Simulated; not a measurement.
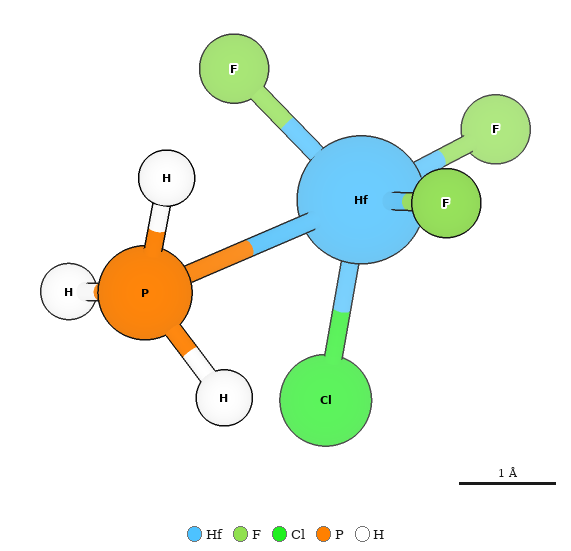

Fig. 1: The structure as given in the input (ball-and-stick view, seen at a tilt). Sticks mark near contacts.

**HfPH$_{3}$ClF$_{3}$: molecular dynamics (part 1 of 5)**

The run: molecular dynamics of HfPH$_{3}$ClF$_{3}$. Method and program: RKS r2SCAN/def2-SVP.

It belongs to a series of runs on one base structure; here: dynamics from the highest image of the converged band.

**Input**
```yaml
crystal:
  periodic: [false, false, false]
  atoms:
    - { symbol: Hf, position_ang: [-0.077279, -0.121806, 0.014434] }
    - { symbol: F, position_ang: [-0.760541, -0.125325, 1.807165] }
    - { symbol: F, position_ang: [1.789413, 0.271627, -0.188255] }
    - { symbol: F, position_ang: [-0.809611, 1.532423, -0.589994] }
    - { symbol: Cl, position_ang: [-1.044112, -1.657038, -1.52826] }
    - { symbol: P, position_ang: [1.219873, -2.655744, 1.174034] }
    - { symbol: H, position_ang: [-0.086591, -3.070403, 1.428716] }
    - { symbol: H, position_ang: [1.75885, -2.830436, -0.0997] }
    - { symbol: H, position_ang: [1.839397, -1.776799, 2.06186] }
basis:
  gaussian: { orbitals: def2-SVP }
hamiltonian:
  xc: r2scan
md:
  timestep: 0.5
  n_steps: 200
  ensemble: nve
  temperature: 100.0
  initial_velocities: maxwell_boltzmann
  seed: 5272
```

Hardware: 4 threads of Arm Neoverse V2, 24 GiB of memory available, shared host.

Run as:
```bash
dft run input.yaml --threads 4 --pin off --max-ram 5120MiB --backend cpu --events-out ev --progress --plain --runs-dir out
```

**Output**
```
Engine: dft, aarch64-unknown-linux-gnu
Functional definition: r2SCAN
  parameter k0 = 0.174
  parameter k1 = 0.065
  parameter a1 = 4.9479
  exchange = r2scan_x(k0 = k0, k1 = k1, a1 = a1)
  correlation = r2scan_c
1334 factors; their error is unknown
mean field evaluation 1: about -31302.3784 eV, gradient 6.1e1 eV
mean field evaluation 2: about -31254.4080 eV, gradient 1.8e2 eV
mean field evaluation 4: about -31308.1850 eV, gradient 8.4e0 eV
mean field evaluation 8: about -31308.3360 eV, gradient 2.3e-1 eV
mean field evaluation 16: about -31308.2427 eV, gradient 1.7e-4 eV
mean field -31308.24270349 eV, -1150.5566978641 hartree, gradient 6.5e-5 eV, S^2 0.000000; 0 other end points of the search recorded, 0 dependent functions left out
the calculation of the forces begins
reference -31308.24273068 eV, -1150.5566988634 hartree; 37, 37 occupied and 88, 88 virtual orbitals, 1334 factors
md step     0: t =     0.00 fs  T =   100.0 K  F+E_penalty+E_count = -31308.24270349 eV  E_kin = 0.090482 eV  conserved = -31308.15222149 eV  (28 SCF iters)
these checks for a lower state are left out or cut short: starts, cluster_reference, orbital_swaps, neighbouring_geometries, increment
1334 factors; their error is unknown
mean field -31308.24249429 eV, -1150.5566901763 hartree, gradient 6.5e-6 eV, S^2 0.000000; 0 other end points of the search recorded, 0 dependent functions left out
the calculation of the forces begins
reference -31308.24252148 eV, -1150.5566911755 hartree; 37, 37 occupied and 88, 88 virtual orbitals, 1334 factors
md step     1: t =     0.50 fs  T =    99.8 K  F+E_penalty+E_count = -31308.24249429 eV  E_kin = 0.090275 eV  conserved = -31308.15221925 eV  (34 SCF iters)
[... from here on the SCF iterations and repeated set-up lines of each step are left out, up to the last step ...]
md step     2: t =     1.00 fs  T =    99.1 K  F+E_penalty+E_count = -31308.24189545 eV  E_kin = 0.089682 eV  conserved = -31308.15221383 eV  (34 SCF iters)
md step     3: t =     1.50 fs  T =    98.1 K  F+E_penalty+E_count = -31308.24099195 eV  E_kin = 0.088786 eV  conserved = -31308.15220634 eV  (34 SCF iters)
md step     4: t =     2.00 fs  T =    96.9 K  F+E_penalty+E_count = -31308.23990288 eV  E_kin = 0.087704 eV  conserved = -31308.15219840 eV  (34 SCF iters)
md step     5: t =     2.50 fs  T =    95.7 K  F+E_penalty+E_count = -31308.23875345 eV  E_kin = 0.086562 eV  conserved = -31308.15219194 eV  (34 SCF iters)
md step     6: t =     3.00 fs  T =    94.4 K  F+E_penalty+E_count = -31308.23764511 eV  E_kin = 0.085457 eV  conserved = -31308.15218848 eV  (34 SCF iters)
md step     7: t =     3.50 fs  T =    93.3 K  F+E_penalty+E_count = -31308.23663205 eV  E_kin = 0.084443 eV  conserved = -31308.15218873 eV  (34 SCF iters)
md step     8: t =     4.00 fs  T =    92.3 K  F+E_penalty+E_count = -31308.23571025 eV  E_kin = 0.083518 eV  conserved = -31308.15219249 eV  (33 SCF iters)
md step     9: t =     4.50 fs  T =    91.3 K  F+E_penalty+E_count = -31308.23482121 eV  E_kin = 0.082623 eV  conserved = -31308.15219853 eV  (34 SCF iters)
md step    10: t =     5.00 fs  T =    90.3 K  F+E_penalty+E_count = -31308.23387019 eV  E_kin = 0.081665 eV  conserved = -31308.15220517 eV  (33 SCF iters)
md step    11: t =     5.50 fs  T =    89.0 K  F+E_penalty+E_count = -31308.23275300 eV  E_kin = 0.080542 eV  conserved = -31308.15221056 eV  (33 SCF iters)
md step    12: t =     6.00 fs  T =    87.5 K  F+E_penalty+E_count = -31308.23138509 eV  E_kin = 0.079172 eV  conserved = -31308.15221319 eV  (33 SCF iters)
md step    13: t =     6.50 fs  T =    85.7 K  F+E_penalty+E_count = -31308.22972530 eV  E_kin = 0.077513 eV  conserved = -31308.15221227 eV  (33 SCF iters)
md step    14: t =     7.00 fs  T =    83.5 K  F+E_penalty+E_count = -31308.22778869 eV  E_kin = 0.075581 eV  conserved = -31308.15220781 eV  (34 SCF iters)
md step    15: t =     7.50 fs  T =    81.2 K  F+E_penalty+E_count = -31308.22564568 eV  E_kin = 0.073445 eV  conserved = -31308.15220070 eV  (33 SCF iters)
md step    16: t =     8.00 fs  T =    78.7 K  F+E_penalty+E_count = -31308.22340817 eV  E_kin = 0.071216 eV  conserved = -31308.15219252 eV  (29 SCF iters)
md step    17: t =     8.50 fs  T =    76.3 K  F+E_penalty+E_count = -31308.22120551 eV  E_kin = 0.069021 eV  conserved = -31308.15218498 eV  (33 SCF iters)
md step    18: t =     9.00 fs  T =    74.0 K  F+E_penalty+E_count = -31308.21915691 eV  E_kin = 0.066977 eV  conserved = -31308.15217967 eV  (33 SCF iters)
md step    19: t =     9.50 fs  T =    72.0 K  F+E_penalty+E_count = -31308.21734602 eV  E_kin = 0.065168 eV  conserved = -31308.15217767 eV  (33 SCF iters)
md step    20: t =    10.00 fs  T =    70.3 K  F+E_penalty+E_count = -31308.21580397 eV  E_kin = 0.063625 eV  conserved = -31308.15217931 eV  (34 SCF iters)
md step    21: t =    10.50 fs  T =    68.9 K  F+E_penalty+E_count = -31308.21450453 eV  E_kin = 0.062320 eV  conserved = -31308.15218404 eV  (34 SCF iters)
md step    22: t =    11.00 fs  T =    67.6 K  F+E_penalty+E_count = -31308.21337291 eV  E_kin = 0.061182 eV  conserved = -31308.15219055 eV  (34 SCF iters)
md step    23: t =    11.50 fs  T =    66.4 K  F+E_penalty+E_count = -31308.21230623 eV  E_kin = 0.060109 eV  conserved = -31308.15219711 eV  (34 SCF iters)
md step    24: t =    12.00 fs  T =    65.2 K  F+E_penalty+E_count = -31308.21120076 eV  E_kin = 0.058999 eV  conserved = -31308.15220195 eV  (35 SCF iters)
md step    25: t =    12.50 fs  T =    63.9 K  F+E_penalty+E_count = -31308.20997980 eV  E_kin = 0.057776 eV  conserved = -31308.15220369 eV  (34 SCF iters)
md step    26: t =    13.00 fs  T =    62.3 K  F+E_penalty+E_count = -31308.20861552 eV  E_kin = 0.056414 eV  conserved = -31308.15220166 eV  (34 SCF iters)
md step    27: t =    13.50 fs  T =    60.7 K  F+E_penalty+E_count = -31308.20713929 eV  E_kin = 0.054943 eV  conserved = -31308.15219615 eV  (34 SCF iters)
md step    28: t =    14.00 fs  T =    59.1 K  F+E_penalty+E_count = -31308.20563780 eV  E_kin = 0.053450 eV  conserved = -31308.15218819 eV  (34 SCF iters)
md step    29: t =    14.50 fs  T =    57.5 K  F+E_penalty+E_count = -31308.20423590 eV  E_kin = 0.052056 eV  conserved = -31308.15217950 eV  (34 SCF iters)
md step    30: t =    15.00 fs  T =    56.3 K  F+E_penalty+E_count = -31308.20306998 eV  E_kin = 0.050898 eV  conserved = -31308.15217194 eV  (34 SCF iters)
md step    31: t =    15.50 fs  T =    55.4 K  F+E_penalty+E_count = -31308.20225882 eV  E_kin = 0.050092 eV  conserved = -31308.15216706 eV  (34 SCF iters)
md step    32: t =    16.00 fs  T =    54.9 K  F+E_penalty+E_count = -31308.20187951 eV  E_kin = 0.049714 eV  conserved = -31308.15216565 eV  (34 SCF iters)
md step    33: t =    16.50 fs  T =    55.0 K  F+E_penalty+E_count = -31308.20195515 eV  E_kin = 0.049788 eV  conserved = -31308.15216752 eV  (34 SCF iters)
md step    34: t =    17.00 fs  T =    55.6 K  F+E_penalty+E_count = -31308.20245756 eV  E_kin = 0.050286 eV  conserved = -31308.15217157 eV  (29 SCF iters)
md step    35: t =    17.50 fs  T =    56.5 K  F+E_penalty+E_count = -31308.20332475 eV  E_kin = 0.051149 eV  conserved = -31308.15217601 eV  (34 SCF iters)
md step    36: t =    18.00 fs  T =    57.8 K  F+E_penalty+E_count = -31308.20448880 eV  E_kin = 0.052310 eV  conserved = -31308.15217892 eV  (34 SCF iters)
md step    37: t =    18.50 fs  T =    59.4 K  F+E_penalty+E_count = -31308.20590691 eV  E_kin = 0.053728 eV  conserved = -31308.15217848 eV  (33 SCF iters)
md step    38: t =    19.00 fs  T =    61.2 K  F+E_penalty+E_count = -31308.20758883 eV  E_kin = 0.055415 eV  conserved = -31308.15217365 eV  (34 SCF iters)
md step    39: t =    19.50 fs  T =    63.5 K  F+E_penalty+E_count = -31308.20961375 eV  E_kin = 0.057450 eV  conserved = -31308.15216421 eV  (33 SCF iters)
md step    40: t =    20.00 fs  T =    66.3 K  F+E_penalty+E_count = -31308.21213364 eV  E_kin = 0.059983 eV  conserved = -31308.15215081 eV  (33 SCF iters)
md step    41: t =    20.50 fs  T =    69.9 K  F+E_penalty+E_count = -31308.21536330 eV  E_kin = 0.063229 eV  conserved = -31308.15213475 eV  (34 SCF iters)
md step    42: t =    21.00 fs  T =    74.5 K  F+E_penalty+E_count = -31308.21955997 eV  E_kin = 0.067442 eV  conserved = -31308.15211761 eV  (34 SCF iters)
md step    43: t =    21.50 fs  T =    80.6 K  F+E_penalty+E_count = -31308.22499840 eV  E_kin = 0.072898 eV  conserved = -31308.15210083 eV  (33 SCF iters)
md step    44: t =    22.00 fs  T =    88.3 K  F+E_penalty+E_count = -31308.23194818 eV  E_kin = 0.079863 eV  conserved = -31308.15208537 eV  (34 SCF iters)
md step    45: t =    22.50 fs  T =    97.9 K  F+E_penalty+E_count = -31308.24065905 eV  E_kin = 0.088588 eV  conserved = -31308.15207138 eV  (33 SCF iters)
md step    46: t =    23.00 fs  T =   109.7 K  F+E_penalty+E_count = -31308.25135888 eV  E_kin = 0.099301 eV  conserved = -31308.15205816 eV  (34 SCF iters)
md step    47: t =    23.50 fs  T =   124.0 K  F+E_penalty+E_count = -31308.26426542 eV  E_kin = 0.112221 eV  conserved = -31308.15204426 eV  (33 SCF iters)
md step    48: t =    24.00 fs  T =   141.0 K  F+E_penalty+E_count = -31308.27960976 eV  E_kin = 0.127582 eV  conserved = -31308.15202781 eV  (33 SCF iters)
md step    49: t =    24.50 fs  T =   161.0 K  F+E_penalty+E_count = -31308.29766680 eV  E_kin = 0.145660 eV  conserved = -31308.15200704 eV  (33 SCF iters)
md step    50: t =    25.00 fs  T =   184.4 K  F+E_penalty+E_count = -31308.31878488 eV  E_kin = 0.166804 eV  conserved = -31308.15198066 eV  (33 SCF iters)
md step    51: t =    25.50 fs  T =   211.6 K  F+E_penalty+E_count = -31308.34340749 eV  E_kin = 0.191459 eV  conserved = -31308.15194838 eV  (34 SCF iters)
md step    52: t =    26.00 fs  T =   243.3 K  F+E_penalty+E_count = -31308.37207976 eV  E_kin = 0.220169 eV  conserved = -31308.15191126 eV  (30 SCF iters)
md step    53: t =    26.50 fs  T =   280.2 K  F+E_penalty+E_count = -31308.40543479 eV  E_kin = 0.253563 eV  conserved = -31308.15187201 eV  (33 SCF iters)
md step    54: t =    27.00 fs  T =   323.1 K  F+E_penalty+E_count = -31308.44415719 eV  E_kin = 0.292323 eV  conserved = -31308.15183460 eV  (33 SCF iters)
md step    55: t =    27.50 fs  T =   372.6 K  F+E_penalty+E_count = -31308.48892581 eV  E_kin = 0.337121 eV  conserved = -31308.15180436 eV  (33 SCF iters)
md step    56: t =    28.00 fs  T =   429.4 K  F+E_penalty+E_count = -31308.54033862 eV  E_kin = 0.388551 eV  conserved = -31308.15178730 eV  (33 SCF iters)
md step    57: t =    28.50 fs  T =   494.1 K  F+E_penalty+E_count = -31308.59882587 eV  E_kin = 0.447036 eV  conserved = -31308.15179019 eV  (33 SCF iters)
md step    58: t =    29.00 fs  T =   566.7 K  F+E_penalty+E_count = -31308.66455638 eV  E_kin = 0.512737 eV  conserved = -31308.15181976 eV  (31 SCF iters)
md step    59: t =    29.50 fs  T =   647.0 K  F+E_penalty+E_count = -31308.73734420 eV  E_kin = 0.585462 eV  conserved = -31308.15188253 eV  (31 SCF iters)
md step    60: t =    30.00 fs  T =   734.5 K  F+E_penalty+E_count = -31308.81656006 eV  E_kin = 0.664576 eV  conserved = -31308.15198388 eV  (31 SCF iters)
md step    61: t =    30.50 fs  T =   827.7 K  F+E_penalty+E_count = -31308.90105724 eV  E_kin = 0.748930 eV  conserved = -31308.15212720 eV  (31 SCF iters)
md step    62: t =    31.00 fs  T =   924.8 K  F+E_penalty+E_count = -31308.98912476 eV  E_kin = 0.836812 eV  conserved = -31308.15231279 eV  (31 SCF iters)
md step    63: t =    31.50 fs  T =  1023.3 K  F+E_penalty+E_count = -31309.07848259 eV  E_kin = 0.925946 eV  conserved = -31308.15253695 eV  (33 SCF iters)
md step    64: t =    32.00 fs  T =  1120.2 K  F+E_penalty+E_count = -31309.16633400 eV  E_kin = 1.013544 eV  conserved = -31308.15279010 eV  (32 SCF iters)
md step    65: t =    32.50 fs  T =  1211.8 K  F+E_penalty+E_count = -31309.24949257 eV  E_kin = 1.096434 eV  conserved = -31308.15305820 eV  (32 SCF iters)
md step    66: t =    33.00 fs  T =  1294.5 K  F+E_penalty+E_count = -31309.32457596 eV  E_kin = 1.171253 eV  conserved = -31308.15332314 eV  (32 SCF iters)
md step    67: t =    33.50 fs  T =  1364.6 K  F+E_penalty+E_count = -31309.38825189 eV  E_kin = 1.234686 eV  conserved = -31308.15356608 eV  (32 SCF iters)
md step    68: t =    34.00 fs  T =  1418.8 K  F+E_penalty+E_count = -31309.43750018 eV  E_kin = 1.283731 eV  conserved = -31308.15376922 eV  (32 SCF iters)
md step    69: t =    34.50 fs  T =  1454.4 K  F+E_penalty+E_count = -31309.46986049 eV  E_kin = 1.315943 eV  conserved = -31308.15391790 eV  (31 SCF iters)
md step    70: t =    35.00 fs  T =  1469.5 K  F+E_penalty+E_count = -31309.48362909 eV  E_kin = 1.329624 eV  conserved = -31308.15400508 eV  (31 SCF iters)
md step    71: t =    35.50 fs  T =  1463.2 K  F+E_penalty+E_count = -31309.47796500 eV  E_kin = 1.323936 eV  conserved = -31308.15402859 eV  (30 SCF iters)
md step    72: t =    36.00 fs  T =  1435.6 K  F+E_penalty+E_count = -31309.45291376 eV  E_kin = 1.298921 eV  conserved = -31308.15399247 eV  (32 SCF iters)
md step    73: t =    36.50 fs  T =  1387.5 K  F+E_penalty+E_count = -31309.40934571 eV  E_kin = 1.255440 eV  conserved = -31308.15390526 eV  (31 SCF iters)
md step    74: t =    37.00 fs  T =  1320.8 K  F+E_penalty+E_count = -31309.34882999 eV  E_kin = 1.195052 eV  conserved = -31308.15377778 eV  (32 SCF iters)
md step    75: t =    37.50 fs  T =  1237.7 K  F+E_penalty+E_count = -31309.27347632 eV  E_kin = 1.119854 eV  conserved = -31308.15362194 eV  (33 SCF iters)
md step    76: t =    38.00 fs  T =  1140.9 K  F+E_penalty+E_count = -31309.18576632 eV  E_kin = 1.032317 eV  conserved = -31308.15344914 eV  (32 SCF iters)
md step    77: t =    38.50 fs  T =  1033.5 K  F+E_penalty+E_count = -31309.08839511 eV  E_kin = 0.935127 eV  conserved = -31308.15326858 eV  (33 SCF iters)
md step    78: t =    39.00 fs  T =   918.5 K  F+E_penalty+E_count = -31308.98414809 eV  E_kin = 0.831062 eV  conserved = -31308.15308605 eV  (33 SCF iters)
md step    79: t =    39.50 fs  T =   799.0 K  F+E_penalty+E_count = -31308.87583103 eV  E_kin = 0.722928 eV  conserved = -31308.15290349 eV  (33 SCF iters)
md step    80: t =    40.00 fs  T =   678.1 K  F+E_penalty+E_count = -31308.76626051 eV  E_kin = 0.613542 eV  conserved = -31308.15271851 eV  (34 SCF iters)
md step    81: t =    40.50 fs  T =   559.0 K  F+E_penalty+E_count = -31308.65831466 eV  E_kin = 0.505789 eV  conserved = -31308.15252582 eV  (33 SCF iters)
md step    82: t =    41.00 fs  T =   445.1 K  F+E_penalty+E_count = -31308.55502522 eV  E_kin = 0.402706 eV  conserved = -31308.15231912 eV  (33 SCF iters)
md step    83: t =    41.50 fs  T =   339.9 K  F+E_penalty+E_count = -31308.45967886 eV  E_kin = 0.307585 eV  conserved = -31308.15209364 eV  (32 SCF iters)
md step    84: t =    42.00 fs  T =   247.6 K  F+E_penalty+E_count = -31308.37588223 eV  E_kin = 0.224031 eV  conserved = -31308.15185087 eV  (33 SCF iters)
md step    85: t =    42.50 fs  T =   172.3 K  F+E_penalty+E_count = -31308.30752658 eV  E_kin = 0.155925 eV  conserved = -31308.15160165 eV  (33 SCF iters)
md step    86: t =    43.00 fs  T =   118.5 K  F+E_penalty+E_count = -31308.25860352 eV  E_kin = 0.107236 eV  conserved = -31308.15136729 eV  (34 SCF iters)
md step    87: t =    43.50 fs  T =    90.3 K  F+E_penalty+E_count = -31308.23285683 eV  E_kin = 0.081679 eV  conserved = -31308.15117792 eV  (34 SCF iters)
md step    88: t =    44.00 fs  T =    90.9 K  F+E_penalty+E_count = -31308.23330040 eV  E_kin = 0.082233 eV  conserved = -31308.15106733 eV  (34 SCF iters)
md step    89: t =    44.50 fs  T =   122.3 K  F+E_penalty+E_count = -31308.26168413 eV  E_kin = 0.110619 eV  conserved = -31308.15106536 eV  (34 SCF iters)
md step    90: t =    45.00 fs  T =   184.4 K  F+E_penalty+E_count = -31308.31802618 eV  E_kin = 0.166836 eV  conserved = -31308.15118992 eV  (31 SCF iters)
md step    91: t =    45.50 fs  T =   275.1 K  F+E_penalty+E_count = -31308.40033560 eV  E_kin = 0.248894 eV  conserved = -31308.15144136 eV  (32 SCF iters)
md step    92: t =    46.00 fs  T =   389.9 K  F+E_penalty+E_count = -31308.50461434 eV  E_kin = 0.352813 eV  conserved = -31308.15180091 eV  (33 SCF iters)
md step    93: t =    46.50 fs  T =   522.7 K  F+E_penalty+E_count = -31308.62516249 eV  E_kin = 0.472929 eV  conserved = -31308.15223371 eV  (33 SCF iters)
md step    94: t =    47.00 fs  T =   665.8 K  F+E_penalty+E_count = -31308.75513782 eV  E_kin = 0.602442 eV  conserved = -31308.15269579 eV  (32 SCF iters)
md step    95: t =    47.50 fs  T =   811.3 K  F+E_penalty+E_count = -31308.88725946 eV  E_kin = 0.734117 eV  conserved = -31308.15314275 eV  (32 SCF iters)
md step    96: t =    48.00 fs  T =   951.6 K  F+E_penalty+E_count = -31309.01452047 eV  E_kin = 0.860984 eV  conserved = -31308.15353648 eV  (33 SCF iters)
md step    97: t =    48.50 fs  T =  1079.7 K  F+E_penalty+E_count = -31309.13079741 eV  E_kin = 0.976947 eV  conserved = -31308.15385022 eV  (33 SCF iters)
md step    98: t =    49.00 fs  T =  1190.5 K  F+E_penalty+E_count = -31309.23127670 eV  E_kin = 1.077207 eV  conserved = -31308.15406951 eV  (33 SCF iters)
md step    99: t =    49.50 fs  T =  1280.3 K  F+E_penalty+E_count = -31309.31267256 eV  E_kin = 1.158481 eV  conserved = -31308.15419164 eV  (33 SCF iters)
md step   100: t =    50.00 fs  T =  1347.3 K  F+E_penalty+E_count = -31309.37325453 eV  E_kin = 1.219031 eV  conserved = -31308.15422376 eV  (32 SCF iters)
md step   101: t =    50.50 fs  T =  1390.9 K  F+E_penalty+E_count = -31309.41271889 eV  E_kin = 1.258541 eV  conserved = -31308.15417829 eV  (33 SCF iters)
md step   102: t =    51.00 fs  T =  1412.3 K  F+E_penalty+E_count = -31309.43196133 eV  E_kin = 1.277889 eV  conserved = -31308.15407273 eV  (32 SCF iters)
md step   103: t =    51.50 fs  T =  1413.4 K  F+E_penalty+E_count = -31309.43278206 eV  E_kin = 1.278857 eV  conserved = -31308.15392509 eV  (32 SCF iters)
md step   104: t =    52.00 fs  T =  1396.8 K  F+E_penalty+E_count = -31309.41757501 eV  E_kin = 1.263822 eV  conserved = -31308.15375304 eV  (32 SCF iters)
md step   105: t =    52.50 fs  T =  1365.4 K  F+E_penalty+E_count = -31309.38903844 eV  E_kin = 1.235467 eV  conserved = -31308.15357094 eV  (33 SCF iters)
md step   106: t =    53.00 fs  T =  1322.4 K  F+E_penalty+E_count = -31309.34992745 eV  E_kin = 1.196537 eV  conserved = -31308.15339088 eV  (31 SCF iters)
md step   107: t =    53.50 fs  T =  1270.6 K  F+E_penalty+E_count = -31309.30284882 eV  E_kin = 1.149626 eV  conserved = -31308.15322236 eV  (30 SCF iters)
md step   108: t =    54.00 fs  T =  1212.4 K  F+E_penalty+E_count = -31309.25010274 eV  E_kin = 1.097030 eV  conserved = -31308.15307270 eV  (30 SCF iters)
md step   109: t =    54.50 fs  T =  1150.1 K  F+E_penalty+E_count = -31309.19356517 eV  E_kin = 1.040618 eV  conserved = -31308.15294743 eV  (30 SCF iters)
md step   110: t =    55.00 fs  T =  1085.0 K  F+E_penalty+E_count = -31309.13460331 eV  E_kin = 0.981752 eV  conserved = -31308.15285095 eV  (30 SCF iters)
md step   111: t =    55.50 fs  T =  1018.1 K  F+E_penalty+E_count = -31309.07402335 eV  E_kin = 0.921238 eV  conserved = -31308.15278528 eV  (30 SCF iters)
```

Run time: the r2SCAN/def2-SVP dynamics run behind this (9 atoms in its input) took 11 min (wall time) on 4 threads of Arm Neoverse V2. The machine was shared with other jobs. The program was a development build.
